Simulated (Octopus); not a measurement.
# SiH2OF (SMILES O[SiH]F), step by step

We compute energy and gradient (UPZ81 LDA), then energy and gradient (UPZ81 LDA), then energy and forces (UPZ81 LDA) of SiH2OF. The setting varied is the box margin. 

The results are computed with Octopus 16.4.

3 further runs of the same task are left out: 3 set aside as unsound or not needed.

## (1) Starting point

SiH2OF: 5 atoms, total charge 0, spin state doublet. As SMILES, `O[SiH]F`. The shape is that of a PBE0-D4/def2-TZVP optimisation. This is one conformer, not always the lowest.

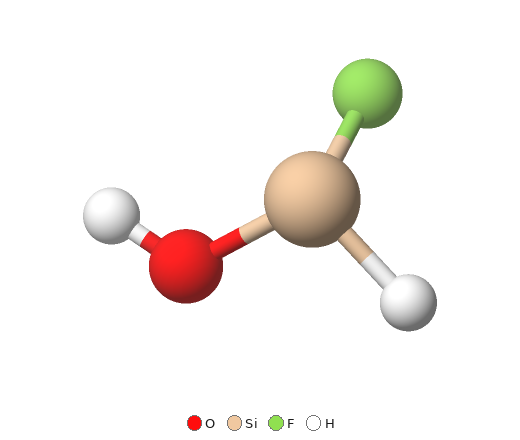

The structure, seen from a chosen angle (oxygen red, silicon light orange, fluorine green, hydrogen white).

## (2) Energy and gradient at UPZ81 LDA (scalar, in the pseudopotentials, hscv_pbe potentials, box margin 3.5 angstrom, extra states 0, grid spacing 0.15 angstrom, mix field default) (run 4)

Contents of geometry.xyz:

```xyz
5

O     -0.615200    -0.884580    -0.276320
Si     0.283900     0.245720     0.493080
F      0.207000     1.646520    -0.283120
H     -1.564500    -0.765080    -0.338020
H      1.688800    -0.242580     0.404380
```

The run is started by

```sh
$ OMP_NUM_THREADS=1 octopus > gs.log
```

The log of the run:

```text
Version                : 16.4
[... 92 lines left out ...]
** Warning:
[... 100 lines left out ...]
Converged eigenvectors: 0
[... 6 lines left out ...]
  [output of 2 eigenvalues skipped: maximum error = 9.4E-02]
[... 19 lines left out ...]
#  State  Spin  Eigenvalue [eV]  Occupation    Error
[... 5 lines left out ...]
  [output of 2 eigenvalues skipped: maximum error = 4.6E-02]
[... 58 lines left out ...]
Converged eigenvectors: 0
#  State  Spin  Eigenvalue [eV]  Occupation    Error
[... 5 lines left out ...]
  [output of 2 eigenvalues skipped: maximum error = 3.0E-07]
[... 19 lines left out ...]
#  State  Spin  Eigenvalue [eV]  Occupation    Error
[... 5 lines left out ...]
  [output of 2 eigenvalues skipped: maximum error = 2.2E-07]
[... 15 lines left out ...]
Info: SCF converged in   17 iterations
[... 1 line left out ...]
**   Some of the states are not fully converged!
[... 1 line left out ...]
Octopus emitted 4 warnings.
```

Run time: 40 s. Hardware: 1 thread of Arm Neoverse V1, shared host; peak memory 0.15 GiB.

## (3) Energy and forces at UPZ81 LDA (scalar, in the pseudopotentials, hscv_pbe potentials, box margin 4 angstrom, extra states 0, grid spacing 0.15 angstrom, mix field default) (run 5)

geometry.xyz is that of step 2.

The run is started by

```sh
$ OMP_NUM_THREADS=1 octopus > gs.log
```

The log of the run:

```text
Version                : 16.4
[... 92 lines left out ...]
** Warning:
[... 100 lines left out ...]
Converged eigenvectors: 0
[... 6 lines left out ...]
  [output of 2 eigenvalues skipped: maximum error = 9.3E-02]
[... 19 lines left out ...]
#  State  Spin  Eigenvalue [eV]  Occupation    Error
[... 5 lines left out ...]
  [output of 2 eigenvalues skipped: maximum error = 4.6E-02]
[... 58 lines left out ...]
Converged eigenvectors: 0
#  State  Spin  Eigenvalue [eV]  Occupation    Error
[... 5 lines left out ...]
  [output of 2 eigenvalues skipped: maximum error = 4.2E-07]
[... 19 lines left out ...]
#  State  Spin  Eigenvalue [eV]  Occupation    Error
[... 5 lines left out ...]
  [output of 2 eigenvalues skipped: maximum error = 2.5E-07]
[... 15 lines left out ...]
Info: SCF converged in   17 iterations
[... 1 line left out ...]
**   Some of the states are not fully converged!
[... 1 line left out ...]
Octopus emitted 4 warnings.
```

Run time: 55 s. Hardware: 1 thread of Arm Neoverse V1, shared host; peak memory 0.19 GiB.

## (4) Energy and forces at UPZ81 LDA (scalar, in the pseudopotentials, hscv_pbe potentials, box margin 5 angstrom, extra states 0, grid spacing 0.15 angstrom, mix field default) (run 6)

geometry.xyz is that of step 3.

The run is started by

```sh
$ OMP_NUM_THREADS=1 octopus > gs.log
```

The log of the run:

```text
Version                : 16.4
[... 24 lines left out ...]
** Warning:
[... 163 lines left out ...]
Converged eigenvectors: 0
[... 6 lines left out ...]
  [output of 2 eigenvalues skipped: maximum error = 9.3E-02]
[... 19 lines left out ...]
#  State  Spin  Eigenvalue [eV]  Occupation    Error
[... 5 lines left out ...]
  [output of 2 eigenvalues skipped: maximum error = 4.4E-02]
[... 61 lines left out ...]
Converged eigenvectors: 0
#  State  Spin  Eigenvalue [eV]  Occupation    Error
[... 5 lines left out ...]
  [output of 2 eigenvalues skipped: maximum error = 1.3E-06]
[... 19 lines left out ...]
#  State  Spin  Eigenvalue [eV]  Occupation    Error
[... 5 lines left out ...]
  [output of 2 eigenvalues skipped: maximum error = 8.5E-07]
[... 15 lines left out ...]
Info: SCF converged in   18 iterations
[... 1 line left out ...]
**   Some of the states are not fully converged!
[... 1 line left out ...]
Octopus emitted 3 warnings.
```

It took 100 s on 1 thread of Arm Neoverse V1, shared host; peak memory 0.3 GiB.

## (5) Summary of results

| quantity | value |
| --- | --- |
| run 4, UPZ81 LDA: total energy | -45.44961 Eh |
| run 4, UPZ81 LDA: dipole moment | 1.50 D |
| run 4, UPZ81 LDA: HOMO energy (highest over α and β) | -5.01 eV |
| run 5, UPZ81 LDA: total energy | -45.45142 Eh |
| run 5, UPZ81 LDA: dipole moment | 1.44 D |
| run 5, UPZ81 LDA: HOMO energy (highest over α and β) | -5.10 eV |
| run 6, UPZ81 LDA: total energy | -45.45207 Eh |
| run 6, UPZ81 LDA: dipole moment | 1.40 D |
| run 6, UPZ81 LDA: HOMO energy (highest over α and β) | -5.14 eV |
